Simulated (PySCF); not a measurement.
**Two runs on C2F3N**

System: C2F3N (Acetonitrile, trifluoro-), SMILES N#CC(F)(F)F.
Method of run 1: TDA CAM-B3LYP/def2-SVPD, vertical, gas phase, core orbitals frozen in the response (PySCF 2.14.0).

The geometry comes from this level: GFN2-xTB. Text and figures count atoms from 1; the logs count them from 0 in places.

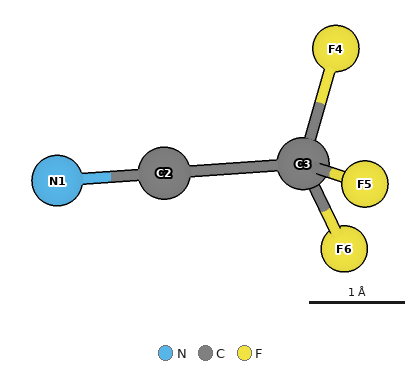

Figure 1. The input geometry (ball-and-stick view, seen at a tilt; atoms are numbered from 1 in the order of the input). Bond lengths as drawn: C–C 1.48 Å, C–F 1.34 Å and C–N 1.14 Å.

## The input, run 1
```
{"job": {"kind": "uv", "xc": "CAM-B3LYP", "basis": "def2-SVPD", "nstates": 4, "ntriplets": 0, "tda": true}, "charge": 0, "multiplicity": 1}
N      2.176546    -0.002401    -0.030675
C      1.038164    -0.000355    -0.022184
C     -0.439053     0.002117    -0.011085
F     -0.928316    -0.991039    -0.758148
F     -0.911986    -0.150354     1.228608
F     -0.922865     1.149993    -0.492814
```

The first line tells a small driver script what to run in PySCF; the rest is the geometry in Å.

Launched with:
```bash
OMP_NUM_THREADS=1 python <driver script> task.json out
```

Hardware: 1 CPU thread, shared host.

## Output (run 1)
```
coarse grid: 6496 points
cycle   1  E = -429.7555286338  dE =  1.116e+00  |g| = 1.046e+00  |ddm| = 3.107e+00
cycle   2  E = -429.5028697918  dE =  2.527e-01  |g| = 1.621e+00  |ddm| = 2.091e+00
cycle   3  E = -429.9661837160  dE = -4.633e-01  |g| = 1.957e-01  |ddm| = 1.325e+00
cycle   4  E = -429.9727941898  dE = -6.610e-03  |g| = 7.651e-02  |ddm| = 2.385e-01
cycle   5  E = -429.9739415050  dE = -1.147e-03  |g| = 1.534e-02  |ddm| = 8.570e-02
cycle   6  E = -429.9739807978  dE = -3.929e-05  |g| = 1.841e-03  |ddm| = 1.376e-02
cycle   7  E = -429.9739817693  dE = -9.715e-07  |g| = 4.670e-04  |ddm| = 4.779e-03
final grid: 68224 points
cycle   8  E = -430.0299097769  dE = -1.761e-05  |g| = 3.478e-03  |ddm| = 3.300e-02
cycle   9  E = -430.0299090755  dE =  7.015e-07  |g| = 4.188e-03  |ddm| = 5.219e-03
cycle  10  E = -430.0299116748  dE = -2.599e-06  |g| = 2.908e-04  |ddm| = 2.618e-03
cycle  11  E = -430.0299116775  dE = -2.676e-09  |g| = 2.891e-04  |ddm| = 4.356e-04
cycle  12  E = -430.0299116941  dE = -1.665e-08  |g| = 4.154e-05  |ddm| = 3.060e-04
cycle  13  E = -430.0299116945  dE = -3.581e-10  |g| = 8.375e-06  |ddm| = 5.054e-05
converged SCF energy = -430.0299116945

Static polarisability (au): isotropic 30.917, principal 26.785 26.785 39.182

Singlet excitations
state   eV       nm        f      main configurations
  1   7.6851    161.3   0.00000   H->L+1 0.44, H-1->L 0.44
  2   8.0187    154.6   0.00009   H-1->L+1 0.48, H->L 0.48
  3   8.0187    154.6   0.00009   H-1->L 0.48, H->L+1 0.48
  4   9.1588    135.4   0.01847   H-2->L 0.95
```

The input of run 2 differs as follows (lines with − go, lines with + come):
```diff
-N      2.176546    -0.002401    -0.030675
-C      1.038164    -0.000355    -0.022184
-C     -0.439053     0.002117    -0.011085
-F     -0.928316    -0.991039    -0.758148
-F     -0.911986    -0.150354     1.228608
-F     -0.922865     1.149993    -0.492814
+N      1.802569     0.886861     1.141247
+C      2.267350     0.349709     2.037385
+C      3.115671     0.171972     3.199122
+F      2.436210    -0.210768     4.263940
+F      4.192767    -0.612474     3.159966
+F      3.542367     1.529507     3.427195
```

How does run 2 compare with run 1?

With the same method and basis, run 2 lies 11.0 kcal/mol higher. The HOMO goes from −12.90 to −12.76 eV. The LUMO goes from 0.17 to −0.63 eV. The dipole moment goes from 1.13 to 1.47 D. The lowest excitation goes from 7.69 to 7.17 eV. The strongest computed line goes from 9.16 to 8.50 eV (the strongest in each run, whichever transition that is). The number of SCF iterations is the same.

## Output (run 2)
```
coarse grid: 6496 points
cycle   1  E = -429.7246559934  dE =  1.053e+00  |g| = 1.062e+00  |ddm| = 3.030e+00
cycle   2  E = -429.4265151038  dE =  2.981e-01  |g| = 1.714e+00  |ddm| = 2.186e+00
cycle   3  E = -429.9468208338  dE = -5.203e-01  |g| = 1.900e-01  |ddm| = 1.375e+00
cycle   4  E = -429.9526076998  dE = -5.787e-03  |g| = 8.756e-02  |ddm| = 2.331e-01
cycle   5  E = -429.9541218482  dE = -1.514e-03  |g| = 1.808e-02  |ddm| = 9.235e-02
cycle   6  E = -429.9541737677  dE = -5.192e-05  |g| = 4.561e-03  |ddm| = 1.495e-02
cycle   7  E = -429.9541770914  dE = -3.324e-06  |g| = 1.802e-03  |ddm| = 5.069e-03
final grid: 68224 points
cycle   8  E = -430.0124445304  dE = -1.810e-05  |g| = 4.705e-03  |ddm| = 2.981e-02
cycle   9  E = -430.0124419465  dE =  2.584e-06  |g| = 6.317e-03  |ddm| = 7.105e-03
cycle  10  E = -430.0124480804  dE = -6.134e-06  |g| = 3.253e-04  |ddm| = 3.956e-03
cycle  11  E = -430.0124480849  dE = -4.461e-09  |g| = 3.134e-04  |ddm| = 4.542e-04
cycle  12  E = -430.0124481038  dE = -1.885e-08  |g| = 6.812e-05  |ddm| = 3.403e-04
cycle  13  E = -430.0124481046  dE = -8.505e-10  |g| = 2.639e-05  |ddm| = 6.396e-05
converged SCF energy = -430.0124481046

Static polarisability (au): isotropic 31.453, principal 26.687 28.185 39.488

Singlet excitations
state   eV       nm        f      main configurations
  1   7.1678    173.0   0.00227   H-1->L 0.70, H->L+1 0.20
  2   7.5367    164.5   0.00270   H->L 0.44, H-1->L+1 0.30, H-1->L 0.12
  3   7.5995    163.1   0.00170   H->L+1 0.64, H-1->L 0.13, H-1->L+1 0.11
  4   8.5023    145.8   0.01464   H-2->L 0.93
```

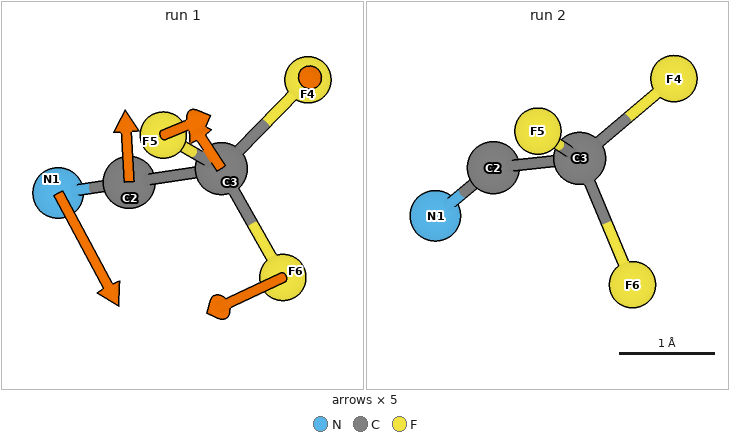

Figure 2. The two input geometries at one scale (ball-and-stick view, seen at a tilt). The orange arrows on the first give the shifts of the atoms after the best rigid fit, magnified 5 times. The largest moves after the best rigid fit, 0.27 Å, are those of N1 and F6. Largest moves by element: N 0.27 Å, F 0.27 Å, C 0.16 Å. Among the contacts that change: C3–F6 1.336 → 1.441 Å, C2–C3 1.477 → 1.449 Å, C3–F4 1.336 → 1.320 Å, N1–C2 1.138 → 1.144 Å.

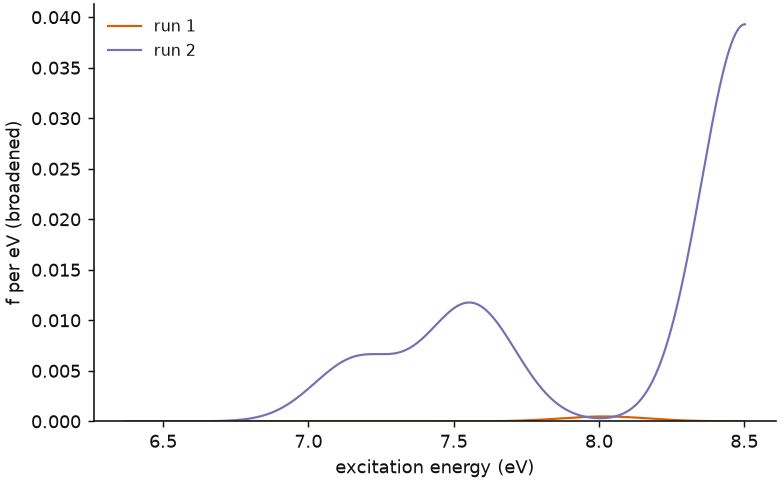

Figure 3. Absorption of the two runs from their computed states, each broadened by a Gaussian of 0.35 eV full width; the range ends where the shorter list of states ends.

## The two runs side by side

| quantity | run 1 | run 2 |
| --- | --- | --- |
| outcome | converged | converged |
| total energy (hartree) | −430.029912 | −430.012448 |
| HOMO (eV) | −12.90 | −12.76 |
| LUMO (eV) | 0.17 | −0.63 |
| dipole moment (D) | 1.13 | 1.47 |
| lowest excitation (eV) | 7.69 | 7.17 |
| SCF iterations | 13 | 13 |
| strongest computed line (eV) | 9.16 | 8.50 |
| basis functions | 129 | 129 |
| wall time (shared host) | 11 s | 12 s |

Hardware for the timed runs behind this: one thread of Arm Neoverse N1. The machines were shared with other jobs.
